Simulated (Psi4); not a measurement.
**ScHOF2: single-point calculation**

ScHOF2, SMILES [OH][Sc]([F])[F], computed with PBE/cc-pVDZ, RKS (Psi4 1.11).

The geometry comes from this level: PBE0-D4/def2-TZVP.

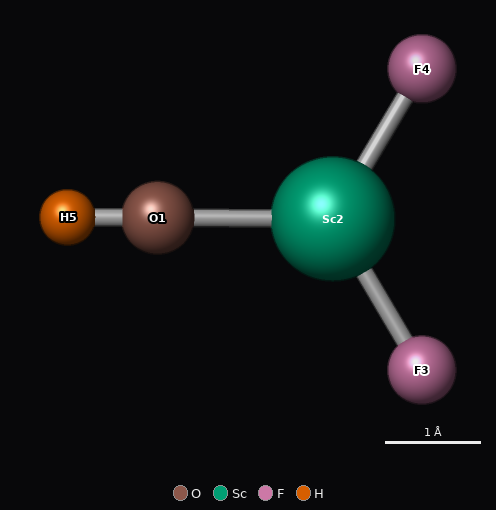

Fig. 1: The structure as given in the input (ball-and-stick view, seen at a tilt; atoms are numbered from 1 in the order of the input). Sticks mark near contacts.

**Input file (job.py)**
```python
import psi4

psi4.set_memory(1600000000)
psi4.set_num_threads(1)
psi4.set_output_file('run.log', False)

geom = psi4.geometry("""
0 1
O     -0.378000     1.190600    -0.292600
Sc     0.175400    -0.529500     0.112900
F      1.563500    -0.818700     1.296800
F     -0.649300    -1.991500    -0.658200
H     -0.661800     2.075600    -0.500500
units angstrom
symmetry c1
""")

psi4.set_options({
    'basis': 'cc-pVDZ',
    'scf_type': 'df',
    'guess': 'gwh',
})

result = psi4.energy('pbe')
print(f'total energy {result:.8f} hartree = {result * 27.211386:.5f} eV')
```

Hardware: 1 thread of AMD EPYC (Zen 5), 16 GiB of memory available, shared host.

Command:
```bash
python job.py
```

**The program's output**
```
h
    h
    h

    -----------------------------------------------------------------------

    Memory:     1.5 GiB
    Threads:    1
                ecpint, einsums, f̶o̶r̶t̶e̶, gauxc, gcp, g̶d̶m̶a̶, geometric, g̶p̶u̶_̶d̶f̶c̶c̶,
                i̶n̶t̶e̶g̶r̶a̶t̶o̶r̶x̶x̶, i̶p̶i̶, libefp, m̶d̶i̶, m̶p̶2̶d̶, m̶r̶c̶c̶, ooo,
                o̶p̶e̶n̶f̶e̶r̶m̶i̶o̶n̶p̶s̶i̶4̶, pcmsolver, p̶s̶i̶4̶f̶o̶c̶k̶c̶i̶, p̶s̶i̶x̶a̶s̶,
                p̶y̶e̶i̶n̶s̶u̶m̶s̶, r̶e̶s̶p̶, s̶i̶m̶i̶n̶t̶, s̶n̶s̶m̶p̶2̶,
                v̶2̶r̶d̶m̶_̶c̶a̶s̶s̶c̶f̶

   => Loading Basis Set <=

    Name: CC-PVDZ
    Role: ORBITAL
    Keyword: BASIS

         ---------------------------------------------------------
                                   SCF
                              RKS Reference
                        1 Threads,   1525 MiB Core
         ---------------------------------------------------------

  ==> Geometry <==

    Molecular point group: c1
    Full point group: C1

    Geometry (in Angstrom), charge = 0, multiplicity = 1:

       Center              X                  Y                   Z               Mass
    ------------   -----------------  -----------------  -----------------  -----------------
         O           -0.563488128576     1.751430616356    -0.412887321463    15.994914619570
         SC          -0.010088128576     0.031330616356    -0.007387321463    44.955908280000
         F            1.378011871424    -0.257869383644     1.176512678537    18.998403162730
         F           -0.834788128576    -1.430669383644    -0.778487321463    18.998403162730
         H           -0.847288128576     2.636430616356    -0.620787321463     1.007825032230

  Running in c1 symmetry.

  Rotational constants: A =      0.17581  B =      0.17482  C =      0.08766 [cm^-1]
  Rotational constants: A =   5270.69952  B =   5240.88738  C =   2627.87559 [MHz]
  Nuclear repulsion =  204.239994838236612

  Charge       = 0
  Multiplicity = 1
  Electrons    = 48
  Nalpha       = 24
  Nbeta        = 24

  ==> Algorithm <==

  SCF Algorithm Type is DF.
  DIIS enabled.
  MOM disabled.
  Fractional occupation disabled.
  Guess Type is GWH.
  Energy threshold   = 1.00e-06
  Density threshold  = 1.00e-06
  Integral threshold = 1.00e-12

  ==> Primary Basis <==

  Basis Set: CC-PVDZ
    Blend: CC-PVDZ
    Number of shells: 36
    Number of basis functions: 90
    Number of Cartesian functions: 99
    Spherical Harmonics?: true
    Max angular momentum: 3

  ==> DFT Potential <==

   => LibXC <=

    Version 7.1.2

   => Composite Functional: PBE <=

    PBE GGA Exchange-Correlation Functional

    Deriv               =              1
    GGA                 =           TRUE
    Meta                =          FALSE

    Exchange Hybrid     =          FALSE
    MP2 Hybrid          =          FALSE

   => Exchange Functionals <=

    1.0000     XC_GGA_X_PBE

   => Correlation Functionals <=

    1.0000     XC_GGA_C_PBE

   => LibXC Density Thresholds  <==

    XC_GGA_C_PBE:  1.00E-12
    XC_GGA_X_PBE:  1.00E-15

   => Molecular Quadrature <=

    Radial Scheme          =       TREUTLER
    Pruning Scheme         =           NONE
    Nuclear Scheme         =       TREUTLER

    Blocking Scheme        =         OCTREE
    BS radius alpha        =              1
    Pruning alpha          =              1
    Radial Points          =             75
    Spherical Points       =            302
    Total Points           =         109834
    Total Blocks           =            885
    Max Points             =            255
    Max Functions          =             90
    Weights Tolerance      =       1.00E-15

   => Loading Basis Set <=

    Name: (CC-PVDZ AUX)
    Role: JKFIT
    Keyword: DF_BASIS_SCF

  ==> Integral Setup <==

  DFHelper Memory: AOs need 0.034 GiB; user supplied 0.888 GiB.
  SCF_SUBTYPE=INCORE selected. In-core MEM_DF algorithm will be used.
  Using in-core AOs.

  ==> MemDFJK: Density-Fitted J/K Matrices <==

    J tasked:                   Yes
    K tasked:                    No
    wK tasked:                   No
    Memory [MiB]:               909
    Algorithm:                 Core
    Schwarz Cutoff:           1E-12
    Mask sparsity (%):       0.4198
    Fitting Condition:        1E-10

   => Auxiliary Basis Set <=

  Basis Set: (CC-PVDZ AUX)
    Blend: CC-PVDZ-JKFIT + DEF2-UNIVERSAL-JKFIT
    Number of shells: 139
    Number of basis functions: 497
    Number of Cartesian functions: 645
    Spherical Harmonics?: true
    Max angular momentum: 6

  Cached 100.0% of DFT collocation blocks in 0.230 [GiB].

  Minimum eigenvalue in the overlap matrix is 1.3340977008E-04.
  Reciprocal condition number of the overlap matrix is 3.0987696822E-05.
    Using symmetric orthogonalization.

  ==> Pre-Iterations <==

  SCF Guess: Generalized Wolfsberg-Helmholtz applied to core Hamiltonian.

   -------------------------------------------------------
    Irrep   Nso     Nmo     Nalpha   Nbeta   Ndocc  Nsocc
   -------------------------------------------------------
     A         90      90      24      24      24       0
   -------------------------------------------------------
    Total      90      90      24      24      24       0
   -------------------------------------------------------

  ==> Iterations <==

                           Total Energy        Delta E     RMS |[F,P]|

   @DF-RKS iter   1: -1012.83693149797568   -1.01284e+03   8.43902e-02 DIIS/ADIIS
   @DF-RKS iter   2:  -981.59522040206082    3.12417e+01   7.12219e-02 DIIS/ADIIS
   @DF-RKS iter   3: -1035.07350762332408   -5.34783e+01   1.54213e-02 DIIS/ADIIS
   @DF-RKS iter   4: -1015.50597587927246    1.95675e+01   6.88120e-02 DIIS/ADIIS
   @DF-RKS iter   5: -1035.51754538934892   -2.00116e+01   1.27489e-02 DIIS/ADIIS
   @DF-RKS iter   6: -1035.95168370424017   -4.34138e-01   4.31551e-03 DIIS/ADIIS
   @DF-RKS iter   7: -1035.99832655986143   -4.66429e-02   1.97036e-03 DIIS/ADIIS
   @DF-RKS iter   8: -1036.00971493270481   -1.13884e-02   9.03405e-04 DIIS/ADIIS
   @DF-RKS iter   9: -1036.01132538922661   -1.61046e-03   3.98348e-04 DIIS/ADIIS
   @DF-RKS iter  10: -1036.01196845337904   -6.43064e-04   4.61689e-05 DIIS
   @DF-RKS iter  11: -1036.01197119932931   -2.74595e-06   4.17296e-05 DIIS
   @DF-RKS iter  12: -1036.01197605869129   -4.85936e-06   9.50076e-06 DIIS
   @DF-RKS iter  13: -1036.01197633167340   -2.72982e-07   1.43703e-06 DIIS
   @DF-RKS iter  14: -1036.01197633775814   -6.08475e-09   1.79950e-07 DIIS
  Energy and wave function converged.

  ==> Post-Iterations <==

   Electrons on quadrature grid:
      Ntotal   =   47.9999148384 ; deviation = -8.516e-05

    Orbital Energies [Eh]
    ---------------------

    Doubly Occupied:

       1A   -160.600196     2A    -24.230720     3A    -24.230704
       4A    -18.761843     5A    -17.235985     6A    -14.231129
       7A    -14.227725     8A    -14.227474     9A     -1.978661
      10A     -1.232250    11A     -1.226216    12A     -1.220947
      13A     -1.005167    14A     -0.988651    15A     -0.874218
      16A     -0.438812    17A     -0.350013    18A     -0.345787
      19A     -0.334780    20A     -0.329179    21A     -0.325660
      22A     -0.315110    23A     -0.284242    24A     -0.271842

    Virtual:

      25A     -0.110543    26A     -0.068365    27A     -0.062764
      28A     -0.023891    29A     -0.013301    30A     -0.005563
      31A      0.003164    32A      0.008683    33A      0.019482
      34A      0.067540    35A      0.069729    36A      0.071945
      37A      0.081381    38A      0.085314    39A      0.111242
      40A      0.112944    41A      0.148849    42A      0.208370
      43A      0.217147    44A      0.401551    45A      0.415814
      46A      0.416281    47A      0.465871    48A      0.488698
      49A      0.496217    50A      0.640204    51A      0.673183
      52A      0.677430    53A      0.693472    54A      0.717364
      55A      0.721380    56A      0.807748    57A      1.000749
      58A      1.008156    59A      1.051863    60A      1.186255
      61A      1.227530    62A      1.355560    63A      1.370500
      64A      1.372747    65A      1.403197    66A      1.404529
      67A      1.414484    68A      1.466167    69A      1.477952
      70A      1.544237    71A      1.668360    72A      1.944847
      73A      2.137524    74A      2.374902    75A      2.489840
      76A      2.533941    77A      2.603071    78A      2.834278
      79A      2.859383    80A      3.490520    81A      3.494727
      82A      3.502570    83A      3.509113    84A      3.526757
      85A      3.549945    86A      3.560482    87A      3.567622
      88A      3.647172    89A      3.677346    90A      3.804043

    Final Occupation by Irrep:
              A
    DOCC [    24 ]
    NA   [    24 ]
    NB   [    24 ]

  @DF-RKS Final Energy: -1036.01197633775814

   => Energetics <=

    Nuclear Repulsion Energy =            204.2399948382366119
    One-Electron Energy =               -1833.4034919429223010
    Two-Electron Energy =                 661.6981444689322416
    DFT Exchange-Correlation Energy =     -68.5466237020048652
    Empirical Dispersion Energy =           0.0000000000000000
    VV10 Nonlocal Energy =                  0.0000000000000000
    Total Energy =                      -1036.0119763377581421

Computation Completed

Properties will be evaluated at   0.000000,   0.000000,   0.000000 [a0]

Properties computed using the SCF density matrix

 Multipole Moments:

 ------------------------------------------------------------------------------------
     Multipole            Electronic (a.u.)      Nuclear  (a.u.)        Total (a.u.)
 ------------------------------------------------------------------------------------

 L = 1.  Multiply by 2.5417464519 to convert [e a0] to [Debye]
 Dipole X            :          0.9992924           -1.2812913           -0.2819990
 Dipole Y            :         -3.1066983            3.9853749            0.8786766
 Dipole Z            :          0.7322382           -0.9387997           -0.2065615
 Magnitude           :                                                    0.9456552

 ------------------------------------------------------------------------------------

	total time  =          5 seconds =       0.08 minutes
```

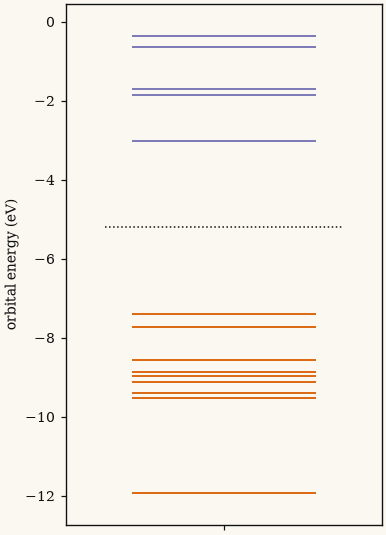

Fig. 2: Orbital energies near the frontier; the dotted line parts filled from empty levels, and levels within 0.02 eV of each other stand side by side. Highest filled −7.40 eV, lowest empty −3.01 eV, 4.39 eV apart.

**Key numbers**

| quantity | value |
| --- | --- |
| outcome | converged |
| total energy | −1036.011976 hartree |
| basis functions | 90 |
| HOMO | −7.40 eV |
| LUMO | −3.01 eV |
| dipole moment | 2.40 D |
| wall time | 5.4 s |
| peak memory | 0.68 GiB |
